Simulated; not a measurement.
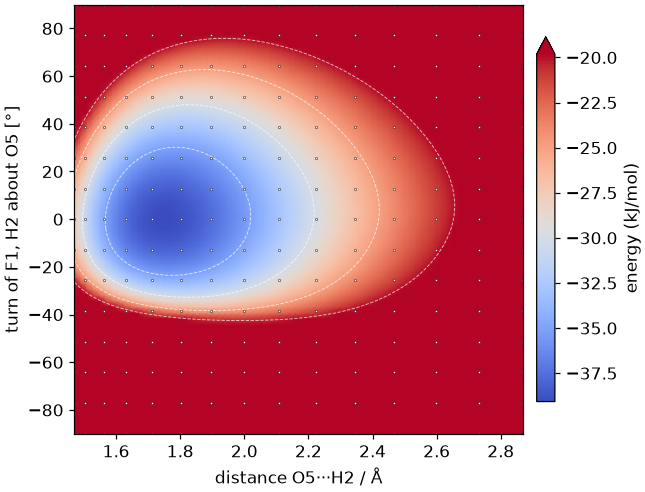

The pair FH···C₂H₆O. The turn is about an axis along (0.75, 0.63, 0.22) in the frame of the relaxed pair, normal to the line between the partners. First axis: distance O5···H2. Second axis: turn of F1, H2 about O5. The scan uses a 15 × 15 grid. Points are written as (first, second). All energies are given in kJ/mol relative to the two partners far apart, frozen as in the relaxed pair, each in its own basis (no counterpoise correction). These are results of an electronic-structure code, RHF/def2-SVPD, not measurements.

In the figure: a smooth colour map with a few white contour lines, dots at the grid points, one colour for all values above the top of the scale. Between grid points the surface is interpolated.

> Estimate the position of the minimum and the force constants in these coordinates.

The interpolated minimum is at distance O5···H2 ≈ 1.749 Å, turn of F1, H2 about O5 ≈ 0.0°. The curvatures there are about 1.8 eV/Å² and 0.38 eV/rad², with a cross term of about −0.04 eV/(Å·rad). Round the minimum the two coordinates are nearly uncoupled. (1 eV is 96.5 kJ/mol.)

A run of the calculation behind this (11 atoms in its input) took 9.8 min of wall time on one thread of Intel Xeon 6975P-C (Granite Rapids). Command: `dft run input.yaml --threads 1 --pin off --max-ram 2560MiB --backend cpu --events-out ev --progress --plain --runs-dir out`. The host was shared with other jobs. The program was a development build.
